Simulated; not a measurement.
**Gap series from Zn(0001) / 4.0 Å vacuum / Zn(0001)**

The current across several gaps between the same faces, first Zn(0001) / 4.0 Å vacuum / Zn(0001).

Program: an electronic-structure code. Level of theory: plane-wave DFT, PBE, PAW files; density and current solved under bias between two reservoirs (Landauer), atoms on ideal sites; PAW set soft_1. Results are calculated unless marked as measured.

## (1) Starting point

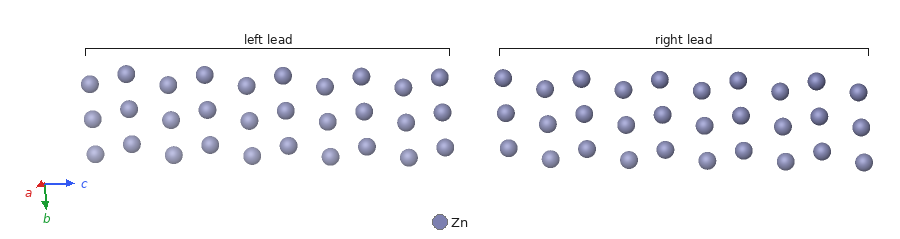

The starting structure, seen from the side, with the c axis across the page (zinc blue). 1×3×1 cells are drawn.

The cell holds 20 atoms: 20 Zn. Its edges and angles: a = 2.665 Å, b = 2.665 Å, c = 62.520 Å, α = 90.0°, β = 90.0°, γ = 120.0°. It derives from Zn. Regions: left lead, 10 atoms (10 Zn); right lead, 10 atoms (10 Zn). Vacuum lies along c.

## (2) Gap of 4.0 Å

The density is solved on a 8×8 mesh with one point along the slab's normal, since vacuum closes the cell; the transmission takes a finer 18×18 mesh, because tunnelling weighs small parts of the zone. The current is taken at 300 K, and the energy step of 0.036 eV resolves that Fermi function; the density is filled with the wider smearing of 0.1 eV, which the coarser mesh needs. The outer part of each lead acts as a reservoir.

File input.yaml:

```yaml
crystal:
  lattice:
    - [2.6648, 0.0, 0.0]
    - [-1.3324, 2.307784496, 0.0]
    - [0.0, 0.0, 62.5203]
  atoms:
    - { symbol: Zn, position: [0.3333333333, 0.6666666667, 0.1119636342] }
    - { symbol: Zn, position: [0.6666666667, 0.3333333333, 0.1515243849] }
    - { symbol: Zn, position: [0.3333333333, 0.6666666667, 0.1910851355] }
    - { symbol: Zn, position: [0.6666666667, 0.3333333333, 0.2306458862] }
    - { symbol: Zn, position: [0.3333333333, 0.6666666667, 0.2702066369] }
    - { symbol: Zn, position: [0.6666666667, 0.3333333333, 0.3097673876] }
    - { symbol: Zn, position: [0.3333333333, 0.6666666667, 0.3493281382] }
    - { symbol: Zn, position: [0.6666666667, 0.3333333333, 0.3888888889] }
    - { symbol: Zn, position: [0.3333333333, 0.6666666667, 0.4284496396] }
    - { symbol: Zn, position: [0.6666666667, 0.3333333333, 0.4680103902] }
    - { symbol: Zn, position: [0.6666666667, 0.3333333333, 0.5319896098] }
    - { symbol: Zn, position: [0.3333333333, 0.6666666667, 0.5715503604] }
    - { symbol: Zn, position: [0.6666666667, 0.3333333333, 0.6111111111] }
    - { symbol: Zn, position: [0.3333333333, 0.6666666667, 0.6506718618] }
    - { symbol: Zn, position: [0.6666666667, 0.3333333333, 0.6902326124] }
    - { symbol: Zn, position: [0.3333333333, 0.6666666667, 0.7297933631] }
    - { symbol: Zn, position: [0.6666666667, 0.3333333333, 0.7693541138] }
    - { symbol: Zn, position: [0.3333333333, 0.6666666667, 0.8089148645] }
    - { symbol: Zn, position: [0.6666666667, 0.3333333333, 0.8484756151] }
    - { symbol: Zn, position: [0.3333333333, 0.6666666667, 0.8880363658] }
kpoints:
  mp_grid: { grid: [8, 8, 1] }
hamiltonian:
  xc: pbe
  pseudopotentials: { kind: paw, paw: { folder: soft_1 } }
scf:
  occupations: { method: fermi_dirac, width: 0.1 }
  max_iter: 80
output:
  current_voltage:
    leads: [[4, 6], [14, 16]]
    bias: [0.4, 0.8]
    kmesh: [18, 18]
    de: 0.036
    electrode_ends: [9, 10]
  write_potential: true
  write_density: true
  volumetric_format: npy
  elf: true
```

Launch:

```sh
dft run input.yaml --threads 4 --pin off --max-ram 15360MiB --backend cpu --events-out ev --progress --plain --runs-dir out
```

Numbers of over 12 decimals in the logs are rounded to 6 here.

The log of the run:

```text
Engine: dft, aarch64-unknown-linux-gnu
Pseudopotentials: kind: paw
Pseudopotential: Zn, paw, valence charge 12, recommended cutoff 420 eV (normal), soft_1/Zn.paw
Functional definition: PBE
  parameter kappa = 0.804
  parameter beta = 0.066725
  exchange = pbe_x(kappa = kappa, mu = beta*pi^2/3)
  correlation = pbe_c(beta = beta)
Crystal: 20 atoms, lattice volume = 384.486 Å³
Basis set: ecut = 420 eV, 7679 PW (Γ)
Bands: 144, of which v1, the nominal top of the filled ones, is band 120 counted from 1 (119 counted from 0)
Symmetry: 12 space group operations
Space group: P-6m2 (ITA 187), of the structure as read, at distance tolerance 7.3e-5 Å
k-points: 10 of 64 (time reversal used)
Non-local potential: Zn, projectors of the file, l = 0: 2, l = 1: 2, l = 2: 3, l = 3: 1
PAW form: soft (Blöchl's): semilocal exchange-correlation on the pseudo side does not see the compensation charge
PAW one-centre angular grid: Zn, 590 points (default); XC on 64 Gauss nodes
Initial density: superposition of atomic densities (neutral atoms: chi_scale 0, normalization atom)
Initial wavefunctions: pseudopotential atomic-orbital guess
Functional: x = pbe(κ = 0.804, μ = 0.219515), c = pbe(β = 0.066725)
SCF iter   1: F=—  HF=-66381.954535 eV  |F-HF|=—  |Δ(HF+E_count)|=         —  Δρ=4.84e-2  dr2=7.77e0  ethr=3.10e-3  ⟨swp⟩=9.6  Hψ=7567  notcnv=0  defer=52
preconditioner: auto → LDOS  [metal: Δε(μ)=0.163 eV  Ē_g=10.081 eV  σ=0.100 eV  W_gap=0.39  n_scr=50 (ndim 8)  ℏωp=29.3 eV  f_vac=0.188  D(μ)=5.65/eV (n_scr^D=32)  β→1.0]
SCF iter   2: F=—  HF=-66386.898173 eV  |F-HF|=—  |Δ(HF+E_count)|=    4.94e0  Δρ=9.25e-2  dr2=1.62e1  ethr=3.10e-3  ⟨swp⟩=3.0  Hψ=3304  notcnv=0  defer=76  recentre
SCF iter   3: F=—  HF=-66380.091634 eV  |F-HF|=—  |Δ(HF+E_count)|=    6.81e0  Δρ=1.18e-2  dr2=5.17e-1  ethr=3.10e-3  ⟨swp⟩=2.2  Hψ=3030  notcnv=0  defer=74
SCF iter   4: F=—  HF=-66379.925222 eV  |F-HF|=—  |Δ(HF+E_count)|=   1.66e-1  Δρ=2.96e-3  dr2=1.52e-2  ethr=2.15e-4  ⟨swp⟩=2.0  Hψ=2992  notcnv=0  defer=74
SCF iter   5: F=—  HF=-66379.929151 eV  |F-HF|=—  |Δ(HF+E_count)|=   3.93e-3  Δρ=1.49e-3  dr2=5.47e-3  ethr=6.34e-6  ⟨swp⟩=2.2  Hψ=2589  notcnv=0  defer=74
SCF iter   6: F=—  HF=-66379.927412 eV  |F-HF|=—  |Δ(HF+E_count)|=   1.74e-3  Δρ=1.47e-4  dr2=9.47e-5  ethr=2.28e-6  ⟨swp⟩=2.0  Hψ=2459  notcnv=0  defer=74
SCF iter   7: F=—  HF=-66379.927570 eV  |F-HF|=—  |Δ(HF+E_count)|=   1.58e-4  Δρ=4.52e-5  dr2=1.37e-5  ethr=3.95e-8  ⟨swp⟩=3.4  Hψ=3418  notcnv=0  defer=74
SCF iter   8: F=—  HF=-66379.927574 eV  |F-HF|=—  |Δ(HF+E_count)|=   3.40e-6  Δρ=1.39e-5  dr2=6.43e-7  ethr=5.69e-9  ⟨swp⟩=2.0  Hψ=2427  notcnv=0  defer=74
SCF iter   9: F=—  HF=-66379.927574 eV  |F-HF|=—  |Δ(HF+E_count)|=   4.16e-7  Δρ=9.44e-6  dr2=1.97e-7  ethr=4.17e-11  ⟨swp⟩=14.1  Hψ=6955  notcnv=0
SCF iter  10: F=-66379.927574 eV  HF=-66379.927574 eV  |F-HF|=1.39e-8  |Δ(HF+E_count)|=   4.90e-8  Δρ=2.11e-6  dr2=3.05e-8  ethr=4.17e-11  ⟨swp⟩=3.5  Hψ=3750  notcnv=0
SCF 1 converged in 10 iterations: F = -66379.927574 eV  dr2 = 3.05e-8
  greatest PAW one-centre occupation: 0.982 electrons in one spin orbital (limit 2), on the Zn atom at site 19 (counted from 0), in its partial waves of l = 2
bias +0 V, iteration  1: dr2 6.88e-2 eV, mean Fermi level 7.7524 eV
bias +0 V, iteration  2: dr2 1.04e-3 eV, mean Fermi level 7.7475 eV
bias +0 V, iteration  3: dr2 5.63e-4 eV, mean Fermi level 7.7493 eV
bias +0 V, iteration  4: dr2 7.78e-5 eV, mean Fermi level 7.7490 eV
bias +0 V, iteration  5: dr2 5.07e-6 eV, mean Fermi level 7.7488 eV
bias +0 V, iteration  6: dr2 3.41e-7 eV, mean Fermi level 7.7487 eV
bias +0 V, iteration  7: dr2 4.97e-8 eV, mean Fermi level 7.7487 eV
bias +0.4 V, iteration  1: dr2 2.64e1 eV, mean Fermi level 7.7739 eV
bias +0.4 V, iteration  2: dr2 6.28e0 eV, mean Fermi level 7.7461 eV
bias +0.4 V, iteration  3: dr2 3.77e-2 eV, mean Fermi level 7.7435 eV
bias +0.4 V, iteration  4: dr2 1.66e-3 eV, mean Fermi level 7.7426 eV
bias +0.4 V, iteration  5: dr2 1.60e-4 eV, mean Fermi level 7.7422 eV
bias +0.4 V, iteration  6: dr2 2.20e-5 eV, mean Fermi level 7.7423 eV
bias +0.4 V, iteration  7: dr2 2.04e-6 eV, mean Fermi level 7.7423 eV
bias +0.4 V, iteration  8: dr2 2.61e-7 eV, mean Fermi level 7.7423 eV
bias +0.4 V, iteration  9: dr2 6.77e-8 eV, mean Fermi level 7.7423 eV
bias +0.8 V, iteration  1: dr2 5.47e-3 eV, mean Fermi level 7.7410 eV
bias +0.8 V, iteration  2: dr2 1.13e-3 eV, mean Fermi level 7.7429 eV
bias +0.8 V, iteration  3: dr2 7.13e-5 eV, mean Fermi level 7.7439 eV
bias +0.8 V, iteration  4: dr2 3.37e-6 eV, mean Fermi level 7.7444 eV
bias +0.8 V, iteration  5: dr2 2.76e-6 eV, mean Fermi level 7.7444 eV
bias +0.8 V, iteration  6: dr2 2.41e-7 eV, mean Fermi level 7.7445 eV
bias +0.8 V, iteration  7: dr2 9.53e-9 eV, mean Fermi level 7.7445 eV
transmission: 131 of 1295 steps passed
transmission: 259 of 1295 steps passed
[...]
transmission: 1332 of 1332 steps passed
WARN: The output density's exchange-correlation potential varies sharply where the density is thin. Do not read a vacuum level from v_tot or v_xc, or from such a field of the output density. On a cell that repeats whose density bears no net charge and no dipole along the vacuum's axis use v_es (v_loc + v_h of the components); under efield.dipole_correction with no amplitude use v_es + v_field, which holds any externa [...]
SCF converged after 10 iterations
Free energy (F): -66379.927574 eV
Harris-Foulkes:  -66379.927574 eV  (|F-HF|=1.39e-8)
Internal energy: -66379.718552 eV  (E = F + TS)
E sigma→0 (E₀):  -66379.823063 eV
Entropy (-TS):   -0.209022 eV (-10.451 meV/atom)
Fermi energy:    7.754659 eV
--- Per-component energies (eV) ---
  E_band       = 226.000837
  E_kinetic    = 2940.115416
  E_local      = -303752.109213  (includes V_loc(G=0)·N_el)
  E_nonlocal   = 16340.175991
  E_hartree    = 147029.490669
  E_xc         = -1569.572679
  E_vxc        = -1021.884719  (∫ρ·V_xc dr)
  E_paw        = -37916.874973  (= ΣΔE_a)
  E_vpaw       = -8339.305053  (= ΣTr[D̂ρ^β])
  E_aug_tail   = -0.005389  (compensation charges beyond the density's cutoff)
  E_ewald      = 110549.061626
  E_smearing   = -0.209022  (= −TS)
  E_closure    = 0.000000  (closes the sum)
  Σ components = -66379.927574   (vs F -66379.927574, Δ=0.00e0)
--- Band table (eV; the first three rows and the last of 10) ---
  k-point 0: bands = [... 116 lower, 2.7629, 2.9022, 3.8482, 4.0961, 4.6771, 4.9569, 6.1319, 6.3935, ... 20 higher]
  k-point 1: bands = [... 116 lower, 3.2191, 3.3568, 4.2602, 4.4560, 5.3036, 5.5448, 6.5876, 6.8679, ... 20 higher]
  k-point 2: bands = [... 116 lower, 4.4306, 4.5571, 5.3988, 5.5229, 6.9627, 7.1582, 7.9780, 8.2839, ... 20 higher]
  k-point 9: bands = [... 116 lower, 7.9702, 8.0226, 8.0236, 8.0753, 9.1136, 9.1689, 9.1708, 9.2087, ... 20 higher]
--- Current–voltage curve ---
  leads      : [4, 6] from 7.00 to 29.26 and [14, 16] from 33.26 to 55.52 Å, reservoirs outside 21.17 and 41.35
  electrodes : end at 29.26 and 33.26 Å
  density    : 174 bands, filled at a thermal energy of 1.000e-1 eV; current at 300 K
  bias (V)   current (A)   every other point   every other energy   edges, levels   drop (V)   electrons moved   misfit (meV)   iterations
        +0      0.0000e0            0.0000e0             0.0000e0        0.0000e0     +0.000            0.00e0           55.2   7
      +0.4     5.6201e-6           6.0252e-6            5.6203e-6      7.5012e-11     +0.351           5.79e-3           64.2   9
      +0.8     1.0149e-5           9.8332e-6            1.0150e-5      1.6811e-10     +0.714           1.19e-2           75.9   7
  At 0 V the conductance is 1.5230e-5 S, 2.4765e14 S/m².
```

Run time: 5.2 min. Hardware: 4 threads of Arm Neoverse V1, shared host; peak memory 2 GiB; 18 min of CPU time.

Reading the cycles: dr2 is the Hartree energy of the density residual (eV), the measure of convergence; HF is the Harris–Foulkes estimate of the energy, which meets the free energy F at convergence.

Numbers from this step:

* free energy: -66379.9276 eV
* energy at zero smearing: -66379.8231 eV
* Fermi energy: 7.755 eV
* conductance at 0 V: 2.48e14 S/m²
* conductance at 0 V per cell: 0.1966 G₀
* current at 0.4 V: 5.62e-6 A
* voltage drop at 0.4 V: 0.3515 V
* current at 0.8 V: 1.01e-5 A
* voltage drop at 0.8 V: 0.7136 V
* cell area: 6.150 Å²
* I/V at the lowest positive bias, per cell: 0.1813 G₀

Cell area 6.150 Å². The current through one cell, I by bias:

```
bias (V)  current through one cell, I (μA)
   0.000                                 0
   0.400                              5.62
   0.800                              10.1
```

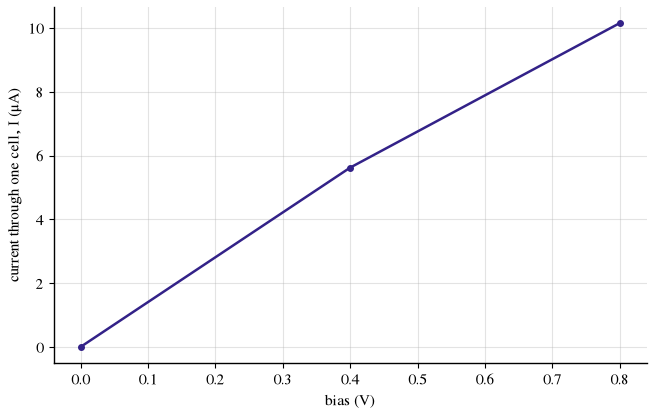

Current through one cell, I, plotted against bias.

Curves for up to five of the biases; the window between the two Fermi levels is ±V/2. Transmission per spin, zone mean against energy, zero at the mean Fermi level; read off at these points:

```
energy (eV)    0 V  0.4 V  0.8 V
     -0.684      -      -  0.134
     -0.612      -      -  0.142
     -0.540      -      -  0.150
     -0.432      -  0.157  0.152
     -0.360      -  0.163  0.154
     -0.288  0.174  0.164  0.153
     -0.216  0.186  0.166  0.148
     -0.108  0.193  0.172  0.157
     -0.036  0.195  0.182  0.158
      0.000  0.196  0.185  0.157
      0.036  0.198  0.186  0.162
      0.108  0.203  0.188  0.168
      0.216  0.208  0.194  0.177
      0.288  0.213  0.199  0.179
      0.360      -  0.199  0.180
      0.432      -  0.205  0.189
      0.540      -      -  0.196
      0.612      -      -  0.201
      0.684      -      -  0.205
```

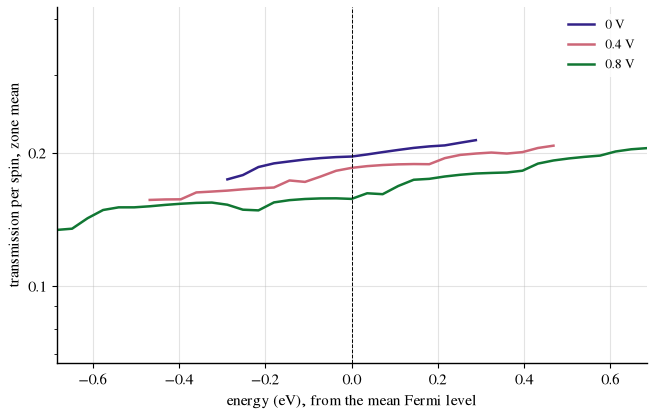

Transmission per spin, zone mean against energy.

Table of open channels of the leads at 0 V, zone mean by energy, zero at the Fermi level:

```csv
energy (eV),channels left,channels right
-0.288,0.688,0.688
-0.252,0.725,0.725
-0.216,0.688,0.688
-0.180,0.688,0.688
-0.144,0.651,0.651
-0.108,0.651,0.651
-0.072,0.651,0.651
-0.036,0.651,0.651
0.000,0.651,0.651
0.036,0.688,0.688
0.072,0.688,0.688
0.108,0.651,0.651
0.144,0.645,0.645
0.180,0.645,0.645
0.216,0.645,0.645
0.252,0.654,0.654
0.288,0.707,0.707
```

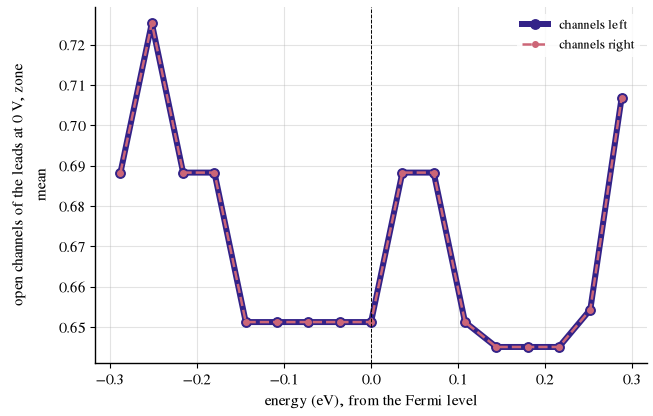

Open channels of the leads at 0 V, zone mean against energy.

Table of Hartree potential energy less that at 0 V, planar mean by z:

| z (Å) | 0.4 V (eV) | 0.8 V (eV) |
| --- | --- | --- |
| 0.0 | 0.00671 | -0.005 |
| 2.5 | 0.100 | 0.181 |
| 5.0 | 0.187 | 0.358 |
| 7.5 | 0.197 | 0.396 |
| 10.0 | 0.198 | 0.396 |
| 12.5 | 0.194 | 0.389 |
| 15.0 | 0.188 | 0.380 |
| 17.5 | 0.179 | 0.364 |
| 20.0 | 0.172 | 0.352 |
| 22.5 | 0.173 | 0.357 |
| 25.0 | 0.166 | 0.343 |
| 27.5 | 0.173 | 0.354 |
| 30.0 | 0.151 | 0.315 |
| 32.5 | -0.152 | -0.303 |
| 35.0 | -0.172 | -0.346 |
| 37.5 | -0.167 | -0.339 |
| 40.0 | -0.178 | -0.357 |
| 42.5 | -0.180 | -0.359 |
| 45.0 | -0.184 | -0.365 |
| 47.5 | -0.193 | -0.385 |
| 50.0 | -0.196 | -0.389 |
| 52.5 | -0.200 | -0.395 |
| 55.0 | -0.199 | -0.391 |
| 57.5 | -0.170 | -0.351 |
| 60.0 | -0.0870 | -0.191 |

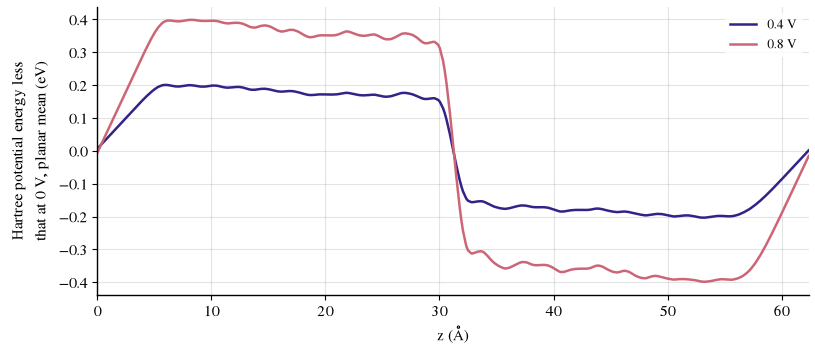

Hartree potential energy less that at 0 V, planar mean against z.

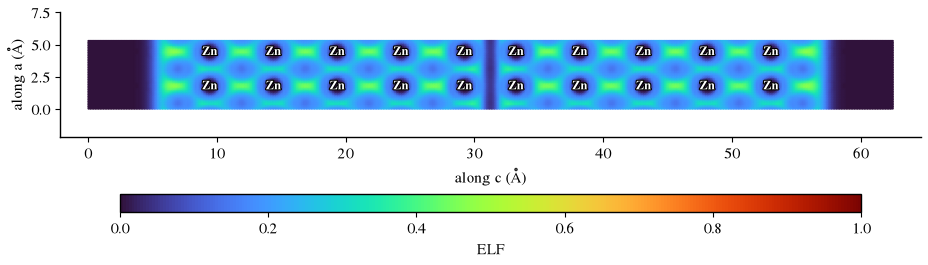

ELF in the ca plane at fractional y = 0.333, with atoms of Zn within 0.2 Å of it. It is the smooth field of the valence electrons, not physical close to the nuclei.

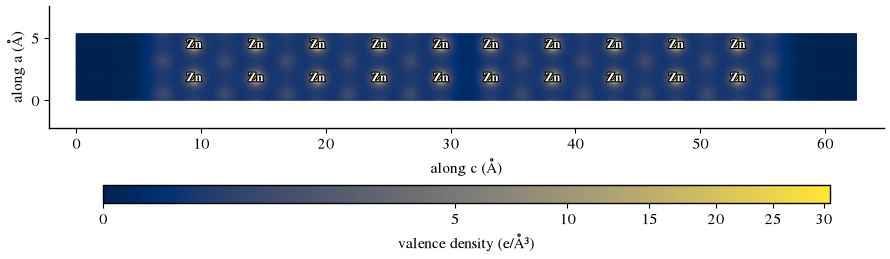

Valence density in the ca plane at fractional y = 0.333, with atoms of Zn within 0.2 Å of it. It is the smooth field of the valence electrons, not physical close to the nuclei. The colour scale is stretched toward low values.

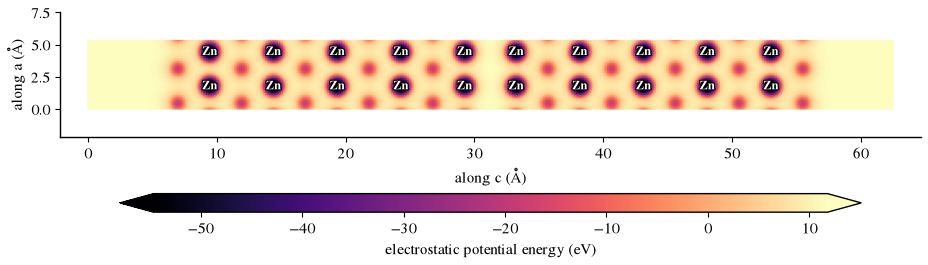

Electrostatic potential energy in the ca plane at fractional y = 0.333, with atoms of Zn within 0.2 Å of it. With pseudopotentials it is smooth inside the atoms' cores, unlike the true potential.

I/V at 0.4 V is 0.1813 G0 per cell.

By hand: at 0.8 V the transmission averages 0.164 per spin between −V/2 and V/2, so I ≈ G0 T V = 7.748×10⁻⁵ S × 0.164 × 0.8 V = 1.0e-5 A, against 1.0e-5 A from the program's sum.

(Part 1 of 2 ends here.)

[Logs are printed without paths, hosts, clocks, repeated set-up lines and the standing remarks that a program may print on its own settings, such as how far it seeks lower states.]

[Hosts, paths, dates, database ids (printed as entryN), source tags and the programs' standing remarks are cut or masked in the printed files.]
